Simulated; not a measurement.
# KYSe2 (invented, CuAu-ordered zincblende type): hot electrons and the phonons, part 3 of 3

Wanted: frequencies and pressure of KYSe2 (invented, CuAu-ordered zincblende type) with hot electrons and cold ions. The cell was relaxed beforehand at this level; its volume lies 22.3 % under that of the starting entry.

DFT LDA, scalar-relativistic, plane waves, PAW.

So far. Step 6 (Phonons, smearing width 0.3 eV, width 0.3 eV): Against step 4 (now smearing width 0.3 eV and width 0.3 eV), the free energy moves by -2.0 meV an atom and the gap on the ground-state mesh stays at 2.53 eV. The relaxed cell has a = 4.375, c = 7.556 Å (conventional setting).

## Step 9: Dispersion with thermal carriers, carrier screening no (continued)

No LO-TO term; unit eigenvectors of the mass-weighted matrix. Modes at Γ, with each element's share of the kinetic energy:

| mode | frequency (cm⁻¹) | symmetry | K % | Y % | Se % |
| --- | --- | --- | --- | --- | --- |
| 1 | 0.0 | - | 14 | 31 | 55 |
| 2 | 0.0 | - | 14 | 31 | 55 |
| 3 | 0.0 | - | 14 | 31 | 55 |
| 4 | 35.2 | E | 22 | 19 | 59 |
| 5 | 35.2 | E | 22 | 19 | 59 |
| 6 | 118.8 | E | 65 | 0 | 35 |
| 7 | 118.8 | E | 65 | 0 | 35 |
| 8 | 157.8 | B2 | 86 | 4 | 9 |
| 9 | 160.6 | A1 | 0 | 0 | 100 |
| 10 | 214.5 | E | 0 | 50 | 50 |
| 11 | 214.5 | E | 0 | 50 | 50 |
| 12 | 231.4 | B2 | 0 | 64 | 35 |

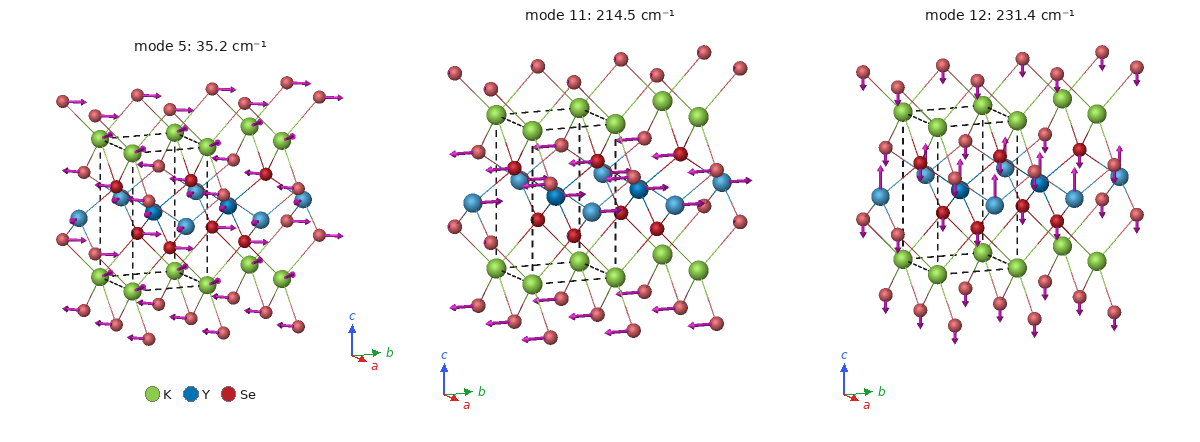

Displacement patterns of modes 5, 11 and 12 at Γ; arrows are exaggerated. 1×2×1 cells are drawn. Some periodic images of atoms are drawn too.

Lowest modes at the softest wavevector of the mesh; phase exp(i q.(R + tau)). The modes at q = (0.000, 0.000, 0.500) (shares of kinetic energy by element, %) (negative means imaginary):

| mode | frequency (cm⁻¹) | K % | Y % | Se % |
| --- | --- | --- | --- | --- |
| 1 | -11.8 | 15 | 30 | 56 |
| 2 | -11.8 | 15 | 30 | 56 |
| 3 | 36.8 | 21 | 20 | 59 |
| 4 | 36.8 | 21 | 20 | 59 |
| 5 | 63.8 | 0 | 40 | 60 |
| 6 | 118.2 | 47 | 0 | 53 |

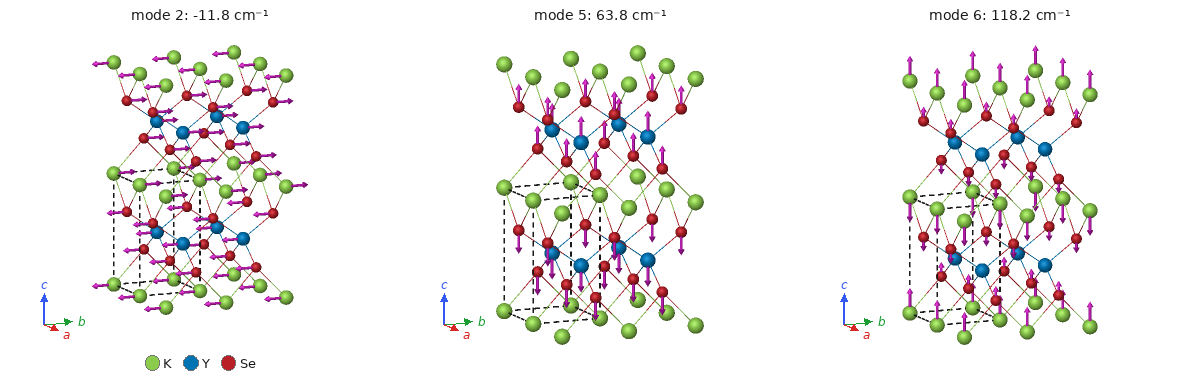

Displacement patterns of modes 2, 5 and 6 at q = (0.000, 0.000, 0.500); arrows are exaggerated. 2×2×2 cells are drawn. Some periodic images of atoms are drawn too.

The modes has structure finer than the step of the table below, so its rows give means over 20 cm⁻¹, whole bins alone (the curve runs from -32.8 to 271 cm⁻¹). Peaks (cm⁻¹: height): K 41.8: 0.0158, 124.0: 0.104, 152.6: 0.0774, 175.6: 0.0156; Se 18.8: 0.0376, 41.8: 0.0534, 62.8: 0.0490, 85.7: 0.0455, 122.1: 0.0422, 175.6: 0.0716, 215.7: 0.0838; Y 49.4: 0.0178, 215.7: 0.110.

Phonopy on the run's constants, 13x13x7 mesh, Gaussian sigma 2.2 cm⁻¹. The modes by wavenumber; means over each step; values in 1/cm⁻¹/cell:

| wavenumber (cm⁻¹) | K | Se | Y |
| --- | --- | --- | --- |
| -20 | 8.1e-4 | 0.00352 | 0.00215 |
| 0 | 9.1e-4 | 0.00392 | 0.00231 |
| 20 | 0.00842 | 0.0249 | 0.00937 |
| 40 | 0.0134 | 0.0449 | 0.0138 |
| 60 | 0.0102 | 0.0403 | 0.0161 |
| 80 | 0.00335 | 0.0323 | 0.0109 |
| 100 | 0.00106 | 0.00737 | 0.00105 |
| 120 | 0.0615 | 0.0258 | 0.00455 |
| 140 | 0.0184 | 0.00835 | 0.00134 |
| 160 | 0.0237 | 0.0122 | 0.00117 |
| 180 | 0.00763 | 0.0317 | 0.00221 |
| 200 | 3.1e-4 | 0.00214 | 0.00234 |
| 220 | 2.2e-4 | 0.0477 | 0.0655 |
| 240 | 2.9e-4 | 0.0145 | 0.0166 |
| 260 | 1.6e-5 | 5.3e-4 | 5.4e-4 |

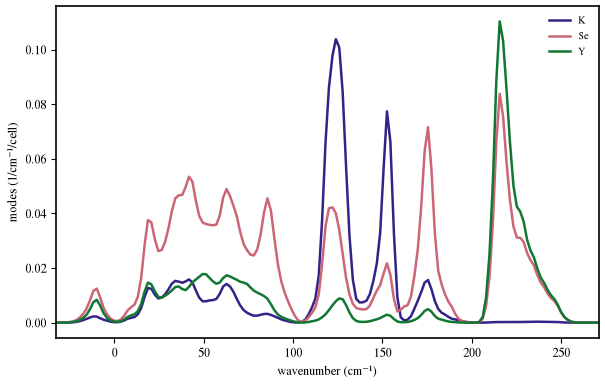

Modes, plotted against wavenumber.

Transverse modes. Infrared lines, with heights relative to the strongest:

| position (cm⁻¹) | label | IR intensity ((D/A)^2/amu), degenerate modes summed, relative |
| --- | --- | --- |
| 35 | E | 0.1 |
| 119 | E | 14 |
| 158 | B2 | 17 |
| 161 | A1 | 0.0 |
| 214 | E | 100 |
| 231 | B2 | 16 |

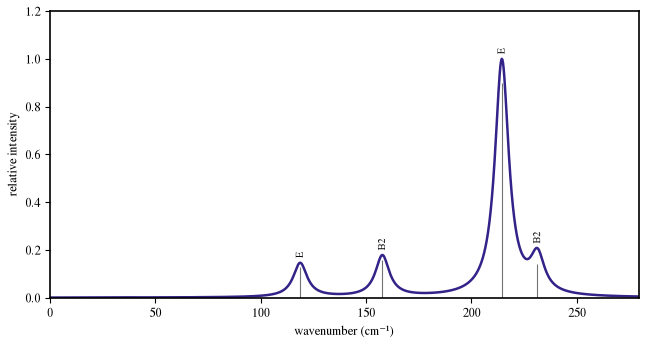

The infrared spectrum, broadened with Lorentzians of width 8 cm⁻¹; bars mark the lines.

The reflectivity has structure finer than the step of the table below, so its rows give means over 25 cm⁻¹, whole bins alone (the curve runs from 5 to 420 cm⁻¹). Peaks (cm⁻¹: height): E along x 119.3: 0.599, 225.2: 0.865; E along z 163.9: 0.789, 236.3: 0.664.

Lorentz oscillators from the run's modes, damping 2 % of each frequency (typed, at least 3 cm⁻¹). The reflectivity by wavenumber; means over each step:

| wavenumber (cm⁻¹) | E along x | E along z |
| --- | --- | --- |
| 25 | 0.197 | 0.147 |
| 50 | 0.199 | 0.150 |
| 75 | 0.213 | 0.157 |
| 100 | 0.257 | 0.171 |
| 125 | 0.279 | 0.205 |
| 150 | 0.178 | 0.428 |
| 175 | 0.240 | 0.336 |
| 200 | 0.390 | 0.0927 |
| 225 | 0.827 | 0.348 |
| 250 | 0.477 | 0.247 |
| 275 | 0.0132 | 0.0263 |
| 300 | 0.0451 | 0.0491 |
| 325 | 0.0656 | 0.0607 |
| 350 | 0.0777 | 0.0678 |
| 375 | 0.0860 | 0.0724 |
| 400 | 0.0919 | 0.0757 |

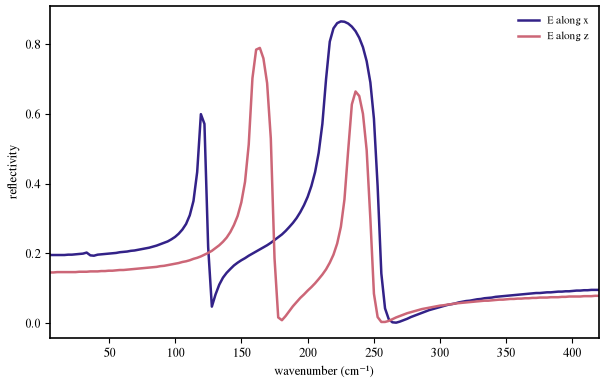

Reflectivity, plotted against wavenumber.

## Step 10: Dispersion with thermal carriers, carrier screening yes

input.yaml

```yaml
crystal:
  lattice:
    - [4.3746781336, 0.0, 0.0]
    - [0.0, 4.3746781336, 0.0]
    - [0.0, 0.0, 7.556434809]
  atoms:
    - { symbol: K, position: [0.0, 0.0, 0.0] }
    - { symbol: "Y", position: [0.5, 0.5, 0.5] }
    - { symbol: Se, position: [0.0, 0.5, 0.2939915369] }
    - { symbol: Se, position: [0.5, 0.0, 0.7060084631] }
kpoints:
  mp_grid: { grid: [8, 8, 6] }
hamiltonian:
  xc: lda
scf:
  occupations: { method: fermi_dirac, width: 0.2 }
  n_extra_bands: 10
output:
  eigenvalues: true
phonons:
  method: dfpt
  qmesh: [2, 2, 2]
  temperatures: { t_max: 1000, t_step: 50 }
  qpath:
    path:
      - [[0.0, 0.0, 0.0], [0.0, 0.5, 0.0], [0.5, 0.5, 0.0], [0.0, 0.0, 0.0], [0.0, 0.0, 0.5], [0.0, 0.5, 0.5], [0.5, 0.5, 0.5], [0.0, 0.0, 0.5]]
      - [[0.0, 0.5, 0.0], [0.0, 0.5, 0.5]]
      - [[0.5, 0.5, 0.0], [0.5, 0.5, 0.5]]
    npoints: 10
  carrier_screening: true
```

Command:

```sh
dft run input.yaml --threads 4 --pin off --max-ram 8192MiB --backend cpu --events-out ev --progress --plain --runs-dir out
```

Numbers of over 12 decimals in the logs are rounded to 6 here.

The log of the run:

```text
[...]
Crystal: 4 atoms, lattice volume = 144.614 Å³
Basis set: ecut = 420 eV, 2897 PW (Γ), exchange–correlation on 60×60×108 points (8 copies of the dense FFT grid, shifted against one another)
Bands: 36, of which v1, the nominal top of the filled ones, is band 26 counted from 1 (25 counted from 0)
Symmetry: 8 space group operations
k-points: 60 of 384 (time reversal used)
[...]
160.63      1             0.0000
        175.00      1             1.0018
        214.53      2            10.1325
        248.66      1             2.3359
  the carriers of the deck's filling screen more than half of the dipole–dipole term, in a medium of the cell's mean ε∞, within 5.34e-2 Å⁻¹ of Γ, 4.53e-2 of the lattice's Debye wave vector; it is laid as they screen it
--- Phonons (arbitrary-q DFPT): 6 irreducible q on the 2×2×2 mesh ---
[...]
interpolated dispersion: 94 rows × 12 modes
[...]
[key lines of the parts left out:]
SCF converged after 10 iterations
Free energy (F): -16014.159870 eV
Fermi energy:    4.995870 eV
```

The job ended after 12 min (4 threads of Arm Neoverse V1, shared host; peak memory 2.5 GiB).

This step gave:

```
lowest on path    : -22.78 cm⁻¹
zero point energy : 0.09212 eV/cell
share imaginary   : 0.0158
highest frequency : 245.2 cm⁻¹
mean frequency    : 125.5 cm⁻¹
phonon gap        : 100, 113.1 cm⁻¹, widest gap in the spectrum
```

ε∞:

```
4.23 0.00 0.00
0.00 4.23 0.00
0.00 0.00 3.51
```

Between step 9 and this run (with carrier screening) the value for the highest frequency moves from 254 cm⁻¹ to 245 cm⁻¹ (-3 %).

## Step 11: Phonons, smearing width 0.7 eV, width 0.7 eV

A run of this session that gave no result, listed at the end.

input.yaml, the sections that differ from step 10:

```yaml
kpoints:
  mp_grid: { grid: [8, 8, 4] }
scf:
  occupations: { method: fermi_dirac, width: 0.7 }
  n_extra_bands: 10
phonons:
  method: dfpt
# crystal, hamiltonian, output: as in step 10
```

The log of the run:

```text
scf.n_extra_bands = 10 over 26 filled bands (N_el = 52.0): the run solves 36 bands
zone centre: on kpoints.mp_grid the ground state, and the responses unless they are solved on pairs of k-points, stand on 75 of the mesh's 256 k-points, reduced under 4 symmetry operations, with k and −k counted as one. Each operation leaves every solved displacement unchanged or reverses it
Engine: dft, aarch64-unknown-linux-gnu
Pseudopotentials: kind: paw
Pseudopotential: K, paw, valence charge 9, recommended cutoff 420 eV (normal), K.paw
Pseudopotential: Y, paw, valence charge 11, recommended cutoff 420 eV (normal), Y.paw
Pseudopotential: Se, paw, valence charge 16, recommended cutoff 420 eV (normal), Se.paw
Functional definition: SPW92
  exchange = slater_x
  correlation = pw_c
Crystal: 4 atoms, lattice volume = 144.614 Å³
Basis set: ecut = 420 eV, 2897 PW (Γ), exchange–correlation on 60×60×108 points (8 copies of the dense FFT grid, shifted against one another)
Bands: 36, of which v1, the nominal top of the filled ones, is band 26 counted from 1 (25 counted from 0)
Symmetry: 8 space group operations
k-points: 75 of 256 (irreducible under 4 space group operations, time reversal used)
Non-local potential: K, projectors of the file, l = 0: 3, l = 1: 2, l = 2: 2
Non-local potential: Y, projectors of the file, l = 0: 3, l = 1: 2, l = 2: 2, l = 3: 1
Non-local potential: Se, projectors of the file, l = 0: 2, l = 1: 2, l = 2: 3, l = 3: 1
PAW form: soft (Blöchl's): semilocal exchange-correlation on the pseudo side does not see the compensation charge
PAW frozen core: K, regenerated for the run's functional, and the local potential with it (the file was generated under x = pbe(κ = 0.804, μ = 0.219515), c = pbe(β = 0.066725))
PAW frozen core: Y, regenerated for the run's functional, and the local potential with it (the file was generated under x = pbe(κ = 0.804, μ = 0.219515), c = pbe(β = 0.066725))
PAW frozen core: Se, regenerated for the run's functional, and the local potential with it (the file was generated under x = pbe(κ = 0.804, μ = 0.219515), c = pbe(β = 0.066725))
PAW one-centre angular grid: K, 110 points (default); XC on 64 Gauss nodes
PAW one-centre angular grid: Y, 590 points (default); XC on 64 Gauss nodes
PAW one-centre angular grid: Se, 590 points (default); XC on 64 Gauss nodes
Initial density: superposition of atomic densities (neutral atoms: chi_scale 0, normalization atom), corrected by the library's trained network
Initial wavefunctions: pseudopotential atomic-orbital guess
Functional: x = slater, c = lda
SCF iter   1: F=—  HF=-16014.762761 eV  |F-HF|=—  |Δ(HF+E_count)|=         —  Δρ=7.92e-3  dr2=2.10e-1  ethr=1.77e-3  ⟨swp⟩=6.5  Hψ=11530  notcnv=0
[...]
SCF iter   5: F=—  HF=-16014.713551 eV  |F-HF|=—  |Δ(HF+E_count)|=   1.07e-5  Δρ=3.31e-5  dr2=2.83e-6  ethr=1.21e-7  ⟨swp⟩=2.2  Hψ=4406  notcnv=0
SCF iter   6: F=—  HF=-16014.713553 eV  |F-HF|=—  |Δ(HF+E_count)|=   1.95e-6  Δρ=1.31e-5  dr2=6.38e-7  ethr=5.45e-9  ⟨swp⟩=2.1  Hψ=5358  notcnv=0
SCF iter   7: F=—  HF=-16014.713552 eV  |F-HF|=—  |Δ(HF+E_count)|=   1.09e-7  Δρ=2.37e-6  dr2=8.57e-9  ethr=1.23e-9  ⟨swp⟩=2.0  Hψ=5318  notcnv=0
SCF iter   8: F=—  HF=-16014.713552 eV  |F-HF|=—  |Δ(HF+E_count)|=   4.14e-9  Δρ=6.08e-7  dr2=4.35e-10  ethr=1.65e-11  ⟨swp⟩=2.2  Hψ=4581  notcnv=0
SCF iter   9: F=—  HF=-16014.713552 eV  |F-HF|=—  |Δ(HF+E_count)|=  1.87e-10  Δρ=1.10e-7  dr2=1.58e-11  ethr=1.00e-12  ⟨swp⟩=2.1  Hψ=4503  notcnv=0
SCF iter  10: F=-16014.713552 eV  HF=-16014.713552 eV  |F-HF|=0.00e0  |Δ(HF+E_count)|=  7.28e-12  Δρ=1.88e-8  dr2=5.11e-13  ethr=1.00e-12  ⟨swp⟩=5.0  Hψ=10578  notcnv=0
WARN: the bands leave out some 1.900e-4 electrons a cell, over the threshold 1e-5 (by scf.eigensolver.empty_state_threshold): the first level above them, at 11.4242 eV, would hold 2.237e-4 of 2 at k-index 29, k = (0.1250, -0.5000, -0.5000) — raise scf.n_extra_bands (try 46 bands in all)
SCF 1 converged in 10 iterations: F = -16014.713552 eV  dr2 = 5.11e-13
[...]
Step failed. What follows is not a result of the run: it is the report of the last solve that finished, which converged after 10 SCF iterations.
Free energy (F): -16014.713552 eV
Harris-Foulkes:  -16014.713552 eV  (|F-HF|=0.00e0)
Internal energy: -16012.604605 eV  (E = F + TS)
E sigma→0 (E₀):  -16013.659079 eV
Entropy (-TS):   -2.108948 eV (-527.237 meV/atom)
Fermi energy:    5.055480 eV
--- Per-component energies (eV) ---
  E_band       = -1126.559239
  E_kinetic    = 802.140680
  E_local      = -7526.131936  (includes V_loc(G=0)·N_el)
  E_nonlocal   = -1110.493484
  E_hartree    = 3463.291839
  E_xc         = -513.225090
  E_vxc        = -560.805848  (∫ρ·V_xc dr)
  E_paw        = -7119.859559  (= ΣΔE_a)
  E_vpaw       = 342.148904  (= ΣTr[D̂ρ^β])
  E_aug_tail   = -0.001233  (compensation charges beyond the density's cutoff)
  E_ewald      = -4013.347631
  E_core_change = 5.021810  (= ΣΔE_core)
  E_smearing   = -2.108948  (= −TS)
  E_closure    = -0.000000  (closes the sum)
  Σ components = -16014.713552   (vs F -16014.713552, Δ=0.00e0)
--- Band table (eV; the first three rows and the last of 75) ---
  k-point 0: bands = [... 22 lower, 2.3834, 2.3834, 3.4923, 3.4923, 6.1334, 6.9801, 7.1525, 7.7426, ... 6 higher]
  k-point 1: bands = [... 22 lower, 2.3932, 2.3932, 3.4742, 3.4742, 6.3945, 7.0500, 7.2932, 7.7449, ... 6 higher]
  k-point 2: bands = [... 22 lower, 2.4033, 2.4033, 3.4558, 3.4558, 6.6760, 7.0849, 7.7472, 7.7930, ... 6 higher]
  k-point 74: bands = [... 22 lower, 2.3937, 2.7948, 2.9328, 2.9328, 6.3007, 6.3007, 7.6073, 7.9732, ... 6 higher]
End of that report.
Error: the smearing window of the DFPT response is not contained in the computed bands: every one of the 36 bands at (channel 0, k = (0, 0, 0); k in fractional coordinates), the highest at 12.0091 eV, sits below the window's edge ε_F + 10σ = 12.0555 eV — raise `scf.n_extra_bands` so the smearing tail is resolved (the edge, from the smearing's own ε_F + 10σ on, is sized on the computed levels, and can lie further out once there are more). An automatic count can also stay short for want of memory
```

Run time: 12 s. Hardware: 4 threads; peak memory 0.61 GiB.

The run ended with an error after its SCF cycle had converged; no result of it is taken.

## Step 12: Summary of results

| Property | Result |
| --- | --- |
| Fermi-Dirac width x as an electron temperature (eV), first and last | 0.05 and 0.7 |
| electron temperature (K), first and last | 580 and 8123 |
| pressure change (GPa), first and last | 0 and 0.856 |
| gap between the band sets (eV), first and last | 2.528 and 2.641 |
| Fermi level - valence top (eV), first and last | 1.306 and 1.563 |
| largest force component (eV/Å), first and last | 6.00e-4 and 0.1846 |

In words: At the last point the carriers raise the mean pressure on the clamped cell by 0.9 GPa. Frequencies are ranked by size, not followed by pattern, so where modes cross a single mode can soften far more than these figures show. Members whose phonon run failed have blanks; those runs are listed at the end. In the members of the series only the zone centre was solved for the phonons. The ions stay cold while the electrons are hot. Spin–orbit coupling is left out, which can shift and split bands of the heavier elements. The structure was built on a prototype and is not known to exist; its stability against other structures was not tested.

[Launcher and loader lines and one remark on files are left out of these logs.]

[Logs are printed without paths, hosts, clocks, repeated set-up lines and the standing remarks that a program may print on its own settings, such as how far it seeks lower states.]

[Hosts, paths, dates, database ids (printed as entryN), source tags and the programs' standing remarks are cut or masked in the printed files.]
